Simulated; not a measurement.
## Run report: SnH$_{6}$SO, geometry relaxation (part 2 of 2)

The same run, continued: SnH$_{6}$SO; RKS PBE/def2-SVP. The input holds or restrains some coordinates. It belongs to a series of runs on one base structure; here: pulled along the bonds that form and break, towards end A.

Geometry of the input (Å):
```
Sn 0.0000  0.0000  0.0000
O  0.0000  0.0000  2.3100
H  -0.9095  -0.2814  2.6471
H  1.6408  0.0000  -0.5794
H  -0.8195  1.4198  -0.5794
H  -0.8195  -1.4198  -0.5794
S  1.4301  -2.1716  0.8640
H  0.6450  -3.3249  0.7468
H  0.7327  -1.1126  2.0831
```

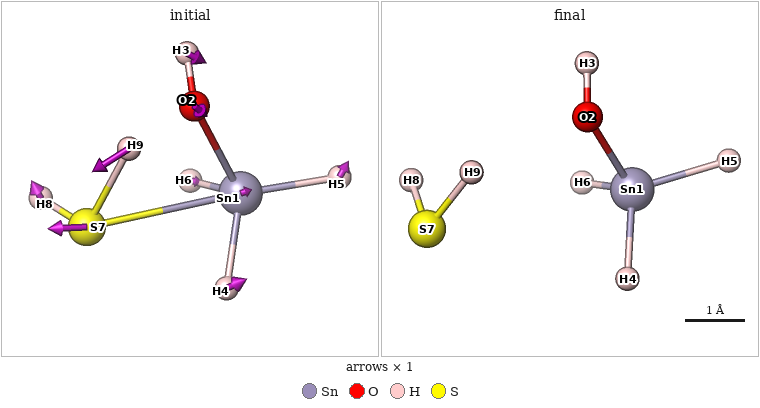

Figure 1. Before (left) and after (right) the restrained relaxation, at one scale (ball-and-stick view, seen at a tilt). The pink arrows give the displacements, at true length. Over 8 geometry steps the energy falls by 122.0 kJ/mol. The largest force component goes from 1.2 to 0.97 eV/Å. The line search rejected the trial step at point 7 (counted from 0) and went back. H9 moves most after the best rigid fit: 0.76 Å. By element the largest moves are H 0.76 Å, S 0.70 Å, O 0.38 Å, Sn 0.21 Å. Distances before and after: Sn1–S7 2.740 → 3.644 Å, S7–H9 1.759 → 1.385 Å, Sn1–O2 2.310 → 1.989 Å, S7–H8 1.400 → 1.362 Å. Bonds break: Sn1–S7 (2.74 → 3.64 Å). Among the angles that change: H8–S7–H9 109.4° → 91.7°, O2–Sn1–H4 109.4° → 103.4°, H4–Sn1–H6 109.5° → 115.3°. (Atoms are counted from 1 in the order of the input.)

```
  distance Sn 0 - S 6 = 3.6437 Å
  distance H 8 - O 1 = 2.2031 Å
  distance Sn 0 - O 1 = 1.9891 Å
  distance H 8 - S 6 = 1.3854 Å
987 factors; their error is unknown
mean field -18798.61432674 eV, -690.8363343494 hartree, gradient 8.5e-6 eV, S^2 0.000000; 1 other end points of the search recorded, 0 dependent functions left out
the calculation of the forces begins
reference -18798.61436723 eV, -690.8363358373 hartree; 26, 26 occupied and 62, 62 virtual orbitals, 987 factors
Total energy: -18798.61436723 eV, -690.8363358373 hartree
Atom 0 at    -0.119496     0.175777    -0.035226 Å, force    -0.082576     0.131530    -0.966615 eV/Å
Atom 1 at    -0.058596     0.094167     1.951250 Å, force     0.052001    -0.195024     0.887504 eV/Å
Atom 2 at    -0.948866    -0.040868     2.329409 Å, force     0.041876     0.027500     0.002554 eV/Å
Atom 3 at     1.522961     0.405334    -0.474850 Å, force    -0.006986     0.001569    -0.010180 eV/Å
Atom 4 at    -1.083806     1.568925    -0.442889 Å, force     0.013188    -0.027596     0.024224 eV/Å
Atom 5 at    -0.867564    -1.246666    -0.684574 Å, force     0.014484     0.028239     0.011866 eV/Å
Atom 6 at     1.733751    -2.716046     1.181210 Å, force    -0.111659     0.181863     0.239803 eV/Å
Atom 7 at     0.555013    -3.394632     1.108393 Å, force     0.023392     0.008740     0.014944 eV/Å
Atom 8 at     1.166704    -1.736492     1.980077 Å, force     0.056280    -0.156822    -0.204099 eV/Å
Dipole moment:    -0.473039    -0.010357    -0.066935 e Å
```

Trajectory as extended XYZ (Å, eV, eV/Å), 9 frames, from step=1 to step=9:
```
9
Properties=species:S:1:pos:R:3:forces:R:3 step=1 energy=-18797.35036
Sn    0.0000    0.0000    0.0000    0.2906  -0.6852  -0.3171
O     0.0000    0.0000    2.3100   -0.3256  -1.0081  -0.9421
H    -0.9095   -0.2814    2.6471    1.1249   0.2290  -0.4448
H     1.6408    0.0000   -0.5794   -0.2091   0.7128  -0.0155
H    -0.8195    1.4198   -0.5794   -0.2330   0.3341   0.5329
H    -0.8195   -1.4198   -0.5794   -0.5029   0.4669  -0.1423
S     1.4301   -2.1716    0.8640    0.3669  -0.9218   1.2299
H     0.6450   -3.3249    0.7468    0.1300   0.8432   0.4559
H     0.7327   -1.1126    2.0831   -0.6417   0.0291  -0.3568
9
Properties=species:S:1:pos:R:3:forces:R:3 step=2 energy=-18797.42182
Sn   -0.0900    0.1336    0.0185    1.7513  -2.9849   0.4883
O    -0.0700    0.0995    2.2338   -0.4310  -0.6084  -0.8555
H    -0.9064   -0.2782    2.6447    0.7904   0.4595  -0.7384
H     1.6313    0.0096   -0.5771   -1.0697   0.6191   0.4615
H    -0.8281    1.4338   -0.5767   -1.1031   1.8389  -0.2925
H    -0.8237   -1.4086   -0.5791   -0.0536   0.9812   0.2969
S     1.5206   -2.2913    0.9847    0.0950   0.3703   1.2645
H     0.6398   -3.3270    0.7523   -0.1287   0.5453   0.5374
H     0.8265   -1.2619    2.0117    0.1493  -1.2209  -1.1623
9
Properties=species:S:1:pos:R:3:forces:R:3 step=3 energy=-18797.65080
Sn   -0.1442    0.2072    0.0472    2.1210  -3.6820   0.3949
O    -0.1473    0.2069    2.1608   -0.5104  -0.5496  -0.1605
H    -0.9000   -0.2704    2.6307    0.7711   0.6318  -1.0143
H     1.6086    0.0176   -0.5656   -1.3035   0.5928   0.6451
H    -0.8493    1.4695   -0.5862   -1.3291   2.2597  -0.6909
H    -0.8205   -1.3906   -0.5704    0.0312   1.1152   0.4294
S     1.5936   -2.3854    1.0692    0.2082   0.3393   0.8851
H     0.6350   -3.3210    0.7605   -0.1622   0.5161   0.5024
H     0.9242   -1.4243    1.9667    0.1737  -1.2234  -0.9912
9
Properties=species:S:1:pos:R:3:forces:R:3 step=4 energy=-18798.13661
Sn   -0.1788    0.2337    0.0565    1.5231  -2.4242  -0.8050
O    -0.1893    0.2569    2.0728   -0.2909  -0.3598   0.8792
H    -0.8836   -0.2481    2.5788    0.4926   0.4808  -0.8686
H     1.5439    0.0470   -0.5279   -0.9830   0.4824   0.5566
H    -0.8945    1.5445   -0.6089   -0.7742   1.2578  -0.3176
H    -0.8219   -1.3397   -0.5477   -0.1003   0.7535   0.3242
S     1.7005   -2.5151    1.1679   -0.2389  -0.0650   0.3514
H     0.6276   -3.3000    0.7819    0.2396   0.5078   0.3714
H     0.9962   -1.5697    1.9395    0.1319  -0.6333  -0.4915
9
Properties=species:S:1:pos:R:3:forces:R:3 step=5 energy=-18798.53396
Sn   -0.1397    0.1577   -0.0246   -0.2794   0.0202  -0.7242
O    -0.1150    0.2147    1.9637   -0.3822  -0.4539   1.3429
H    -0.8919   -0.1946    2.4249    0.5093   0.3724  -0.5413
H     1.5050    0.2091   -0.4283    0.2670   0.0357  -0.1151
H    -0.9477    1.5894   -0.5628   -0.1025   0.0370  -0.0039
H    -0.9791   -1.2718   -0.5169   -0.0269   0.0022  -0.0694
S     1.7862   -2.6372    1.2698   -0.7194   0.0040   0.1295
H     0.6407   -3.2883    0.8414    0.4644   0.2520   0.2227
H     1.0416   -1.6695    1.9457    0.2697  -0.2695  -0.2412
9
Properties=species:S:1:pos:R:3:forces:R:3 step=6 energy=-18798.58250
Sn   -0.1303    0.1761   -0.0085    0.0495   0.1904  -1.1447
O    -0.0407    0.1882    1.9774    0.2299  -0.1684   0.7192
H    -0.8865   -0.1430    2.3152   -0.3108  -0.0509   0.3203
H     1.5107    0.3601   -0.4419    0.1050   0.0371  -0.0841
H    -1.0671    1.5564   -0.4958   -0.0354  -0.0078   0.0476
H    -0.8653   -1.2693   -0.6091   -0.0486  -0.0163   0.0464
S     1.7332   -2.7026    1.2256   -0.1455   0.2026   0.2263
H     0.5576   -3.3524    1.0116   -0.0057  -0.0463   0.0062
H     1.0885   -1.7040    1.9381    0.1615  -0.1405  -0.1370
9
Properties=species:S:1:pos:R:3:forces:R:3 step=7 energy=-18798.60572
Sn   -0.1288    0.1704   -0.0243   -0.0276   0.1742  -1.0818
O    -0.0572    0.1123    1.9618   -0.0341  -0.2147   0.8865
H    -0.9372   -0.1037    2.3281    0.0677   0.0437   0.0483
H     1.5189    0.3777   -0.4521    0.0069   0.0116  -0.0324
H    -1.0691    1.5719   -0.4697    0.0148  -0.0667   0.0623
H    -0.8756   -1.2549   -0.6731    0.0048   0.0408   0.0483
S     1.7315   -2.7166    1.1950   -0.0686   0.1492   0.1868
H     0.5282   -3.3465    1.0840    0.0331   0.0324   0.0457
H     1.1894   -1.7012    1.9632    0.0031  -0.1705  -0.1638
9
Properties=species:S:1:pos:R:3:forces:R:3 step=8 energy=-18798.60242 accepted=F
Sn   -0.1075    0.1890   -0.0547   -0.1062   0.0864  -0.8955
O    -0.0490    0.0604    1.9313   -0.6263  -0.2228   1.1527
H    -0.9702    0.0028    2.2979    0.7401   0.0649  -0.2546
H     1.5361    0.4400   -0.5094   -0.1156  -0.0038   0.0152
H    -1.1170    1.5740   -0.3915    0.0785  -0.0418  -0.0161
H    -0.8624   -1.2284   -0.7169    0.0564   0.0697  -0.0095
S     1.7300   -2.7161    1.1608   -0.4278   0.1118   0.3800
H     0.5603   -3.4363    1.1691    0.2674   0.1348  -0.0270
H     1.1798   -1.7759    2.0262    0.1334  -0.1990  -0.3452
9
Properties=species:S:1:pos:R:3:forces:R:3 step=9 energy=-18798.61433
Sn   -0.1195    0.1758   -0.0352   -0.0826   0.1315  -0.9666
O    -0.0586    0.0942    1.9512    0.0520  -0.1950   0.8875
H    -0.9489   -0.0409    2.3294    0.0419   0.0275   0.0026
H     1.5230    0.4053   -0.4748   -0.0070   0.0016  -0.0102
H    -1.0838    1.5689   -0.4429    0.0132  -0.0276   0.0242
H    -0.8676   -1.2467   -0.6846    0.0145   0.0282   0.0119
S     1.7338   -2.7160    1.1812   -0.1117   0.1819   0.2398
H     0.5550   -3.3946    1.1084    0.0234   0.0087   0.0149
H     1.1667   -1.7365    1.9801    0.0563  -0.1568  -0.2041
```

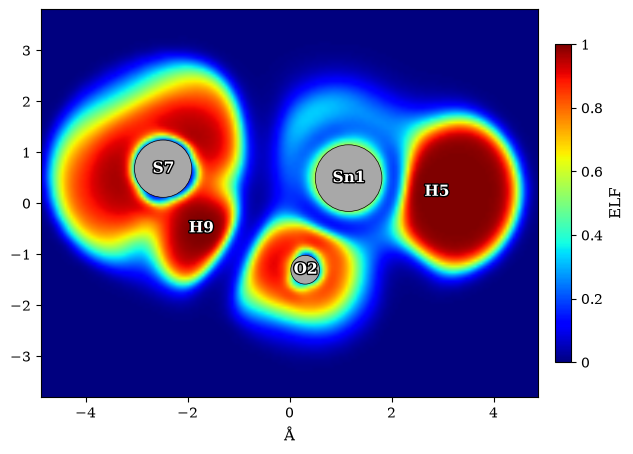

Figure 2. Electron localisation function on the plane of atoms O2, Sn1 and H5. Grey discs, where drawn, cover atomic cores. Sn1···S7 (3.64 Å): the ELF is only about 0.05 between them (a non-bonded, intermolecular contact). Sn–O (1.99 Å): the ELF peaks at about 0.85 in the valence shell of O, 0.6 Å from its nucleus, and drops to about 0.15 between the two atoms. S–H (1.39 Å): the ELF climbs to about 1 towards the hydrogen, as it does in any bond to H. Sn–H (1.74 Å): the ELF climbs to about 1 towards the hydrogen.

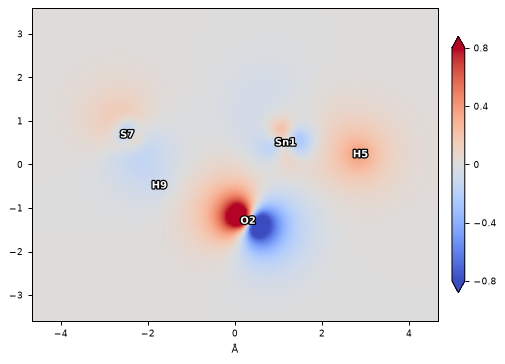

Figure 3. One frontier orbital on the plane of atoms O2, Sn1 and H5 (values in Å⁻³ᐟ²; the overall sign is arbitrary). The HOMO−1, at −6.55 eV.

Cost: a run of the PBE/def2-SVP relaxation behind this (9 atoms in its input) took 14 s of wall time on 2 threads of Arm Neoverse V2, with a peak memory of 0.12 GiB. Command: `dft run input.yaml --threads 2 --pin off --max-ram 3072MiB --backend cpu --events-out ev --progress --plain --runs-dir out`. The host was shared, and the program was a development build.
